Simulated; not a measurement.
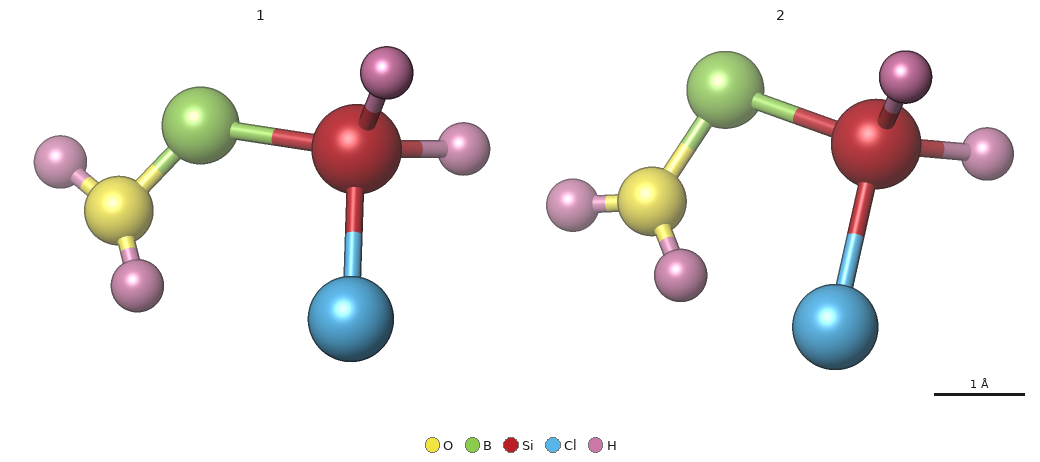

Two geometries of BSiH$_{4}$OCl, drawn at one scale. One is the start of a relaxation, the other its converged end. Style: ball-and-stick. Shown at a tilt.

These are results of RKS B3LYP-D4/def2-SVP, not measurements. (no spin polarisation; force threshold 0.02 eV/Å; at most 50 steps)

> Which of the two is the end point?

Structure 2 is the relaxed one. The run was meant to prepare an end point of a later path (hydrogen shift) calculation, from a guessed geometry; whether the relaxed structure still is that end point isn't judged here. After 8 geometry steps the energy has fallen by 29.4 kcal/mol. The largest force component goes from 5 to 0.0093 eV/Å. An H atom moves most after the best rigid fit: 0.52 Å. By element the largest moves are H 0.52 Å, Cl 0.44 Å, B 0.44 Å, O 0.18 Å, Si 0.07 Å. Near-neighbour distances that change, for instance: B–O 1.325 → 1.508 Å, Cl–Si 2.061 → 2.205 Å, B–Si 1.979 → 2.064 Å, H–O 0.963 → 1.018 Å. Bond angles that change, for instance: H–O–H 147.7° → 116.5°, B–O–H 94.5° → 119.8°, O–B–Si 122.0° → 98.8°.

Cost: the B3LYP-D4/def2-SVP relaxation behind this (8 atoms in its input) took 31 s of wall time on 2 threads of Arm Neoverse N1, with a peak memory of 0.16 GiB. The command was `dft run input.yaml --threads 2 --pin off --max-ram 3072MiB --backend cpu --events-out ev --progress --plain --runs-dir out`. The host was shared with other jobs. The program was a development build.
